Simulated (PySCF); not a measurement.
## C5H16N2Si2: NMR shielding calculation

System: C5H16N2Si2.
Method: GIAO PBE0/pcSseg-1 NMR shielding, non-relativistic, IEF-PCM dichloromethane (PySCF 2.14.0).

The geometry comes from this level: PBE0-D3(BJ)/def2-SVP. It belongs to a series of runs on one base structure; here: solvent dichloromethane. Figures and captions count atoms from 1; the log counts them from 0 in places.

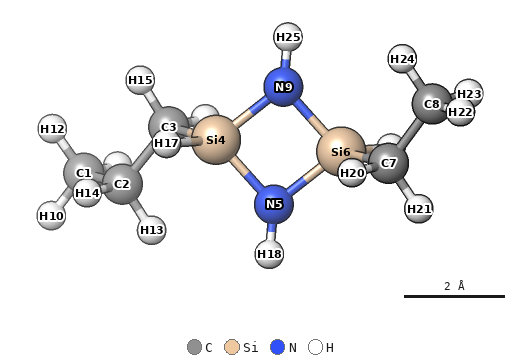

*The structure as given in the input (ball-and-stick view, seen at a tilt; atoms are numbered from 1 in the order of the input).*

### Input file
```
{"job": {"kind": "nmr", "xc": "PBE0", "basis": "pcSseg-1", "solvent": "dichloromethane", "pop": true}, "charge": 0, "multiplicity": 1}
C     -4.526743     0.250152    -0.182713
C     -3.128620    -0.145173    -0.633989
C     -2.116739    -0.224345     0.508658
Si    -0.394562    -0.721899    -0.039452
N      0.443644     0.421193    -1.066772
Si     1.729680     0.683466     0.087542
C      3.456303     0.174903    -0.439814
C      4.423588     0.056305     0.736229
N      0.890520    -0.457753     1.115611
H     -5.227736     0.310207    -1.029866
H     -4.518834     1.232579     0.316199
H     -4.932257    -0.479829     0.536405
H     -2.768575     0.580494    -1.385031
H     -3.175432    -1.117248    -1.157234
H     -2.462369    -0.947108     1.271618
H     -2.034176     0.750808     1.020281
H     -0.480290    -2.111723    -0.603887
H      0.310846     0.707624    -2.024356
H      1.820577     2.074596     0.648566
H      3.368935    -0.785983    -0.974834
H      3.830721     0.910010    -1.174888
H      5.437850    -0.225236     0.412091
H      4.511812     1.005553     1.290119
H      4.084780    -0.710123     1.451866
H      1.018432    -0.740335     2.074957
```

The first line tells a small driver script what to run in PySCF; the rest is the geometry in Å.

Launched with:
```bash
OMP_NUM_THREADS=1 python <driver script> task.json out
```

### The program's output
```
coarse grid: 20728 points
cycle   1  E = -887.9243877394  dE =  7.535e-01  |g| = 7.340e-01  |ddm| = 4.403e+00
cycle   2  E = -887.8462250037  dE =  7.816e-02  |g| = 9.430e-01  |ddm| = 1.451e+00
cycle   3  E = -888.0473946838  dE = -2.012e-01  |g| = 8.268e-02  |ddm| = 9.102e-01
cycle   4  E = -888.0486185125  dE = -1.224e-03  |g| = 3.771e-02  |ddm| = 1.013e-01
cycle   5  E = -888.0489618200  dE = -3.433e-04  |g| = 4.528e-03  |ddm| = 3.445e-02
cycle   6  E = -888.0489657543  dE = -3.934e-06  |g| = 1.292e-03  |ddm| = 4.794e-03
final grid: 187832 points
cycle   7  E = -888.0960803336  dE = -3.836e-05  |g| = 1.039e-02  |ddm| = 2.899e-02
cycle   8  E = -888.0960674512  dE =  1.288e-05  |g| = 1.287e-02  |ddm| = 1.922e-02
cycle   9  E = -888.0961069447  dE = -3.949e-05  |g| = 6.691e-04  |ddm| = 1.033e-02
cycle  10  E = -888.0961070169  dE = -7.218e-08  |g| = 3.155e-04  |ddm| = 7.914e-04
cycle  11  E = -888.0961070387  dE = -2.182e-08  |g| = 4.262e-05  |ddm| = 2.926e-04
cycle  12  E = -888.0961070391  dE = -3.552e-10  |g| = 1.391e-05  |ddm| = 6.066e-05
```

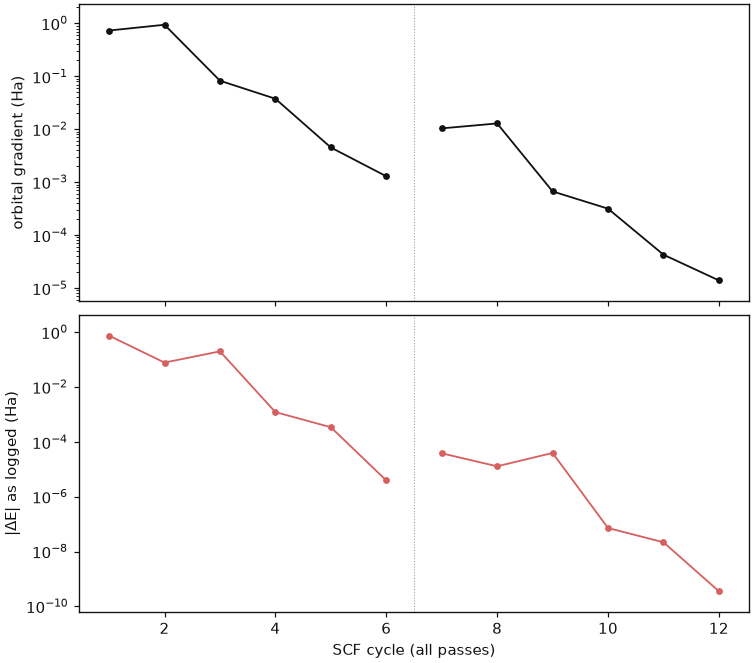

*Convergence of the self-consistent field: orbital gradient and size of the energy change against the SCF cycle. The dotted line marks the change from a coarse to the final integration grid.*

The first 6 cycles use a coarse grid, the final grid takes over at cycle 7, and the field converges after 12 cycles in all.

```
converged SCF energy = -888.0961070391

GIAO shielding tensors (ppm)
atom      isotropic    diamagn.    paramagn.     s11        s22        s33       span
  0 C      164.780     242.295     -77.515    150.859    157.038    186.443     35.584
  1 C      167.336     247.841     -80.505    162.223    167.581    172.204      9.981
  2 C      157.882     260.464    -102.582    144.887    154.173    174.585     29.697
  3 Si     352.582     883.738    -531.156    312.071    363.851    381.824     69.753
  4 N      239.272     328.991     -89.719    208.691    253.588    255.538     46.847
  5 Si     351.301     883.694    -532.392    310.443    361.817    381.644     71.201
  6 C      168.392     258.526     -90.134    160.937    167.821    176.419     15.481
  7 C      178.633     243.135     -64.502    172.740    175.938    187.220     14.480
  8 N      240.448     329.176     -88.728    209.453    255.062    256.828     47.375
  9 H       29.937      24.775       5.162     25.204     27.101     37.508     12.304
 10 H       30.299      27.397       2.902     26.194     28.732     35.972      9.778
 11 H       30.337      26.406       3.931     26.333     28.369     36.309      9.976
 12 H       30.032      32.949      -2.917     23.945     31.212     34.940     10.995
 13 H       29.999      31.415      -1.417     24.451     30.159     35.386     10.935
 14 H       30.592      34.493      -3.902     26.293     30.507     34.975      8.682
 15 H       30.654      36.499      -5.845     26.556     30.984     34.422      7.866
 16 H       25.741      31.949      -6.208     21.712     24.730     30.782      9.071
 17 H       30.518      35.056      -4.538     22.580     26.497     42.477     19.897
 18 H       25.765      31.924      -6.159     21.851     24.584     30.861      9.009
 19 H       30.617      33.782      -3.165     26.394     29.988     35.470      9.076
 20 H       30.527      31.147      -0.620     25.713     29.605     36.264     10.552
 21 H       29.984      24.174       5.810     24.877     27.243     37.832     12.955
 22 H       30.343      27.104       3.239     25.935     28.316     36.778     10.843
 23 H       30.353      28.689       1.663     25.176     30.004     35.878     10.702
 24 H       30.505      34.798      -4.293     22.526     26.456     42.532     20.006
```

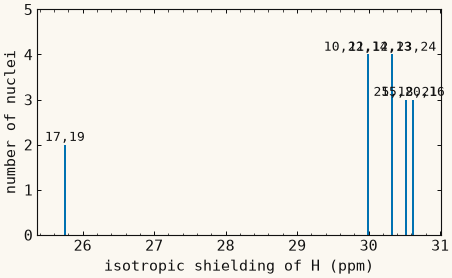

*Isotropic shieldings of the hydrogen nuclei in this fixed geometry, labelled by atom number; shielding grows to the right, so chemical shift grows to the left.*

The least shielded is H17 (25.7 ppm), the most shielded H16 (30.7 ppm).

### Results in brief

| quantity | value |
| --- | --- |
| outcome | converged |
| total energy | −888.096107 hartree |
| HOMO | −6.88 eV |
| LUMO | 0.47 eV |
| dipole moment | 0.06 D |
| isotropic shielding, C | 157.9 to 178.6 ppm |
| isotropic shielding, Si | 351.3 to 352.6 ppm |
| isotropic shielding, N | 239.3 to 240.4 ppm |
| isotropic shielding, H | 25.7 to 30.7 ppm |
| hardware | 1 CPU thread, shared host |
| wall time | 67 s |
| peak memory | 1.5 GiB |

Hardware used: one thread of Arm Neoverse V2. The machine was shared with other jobs.
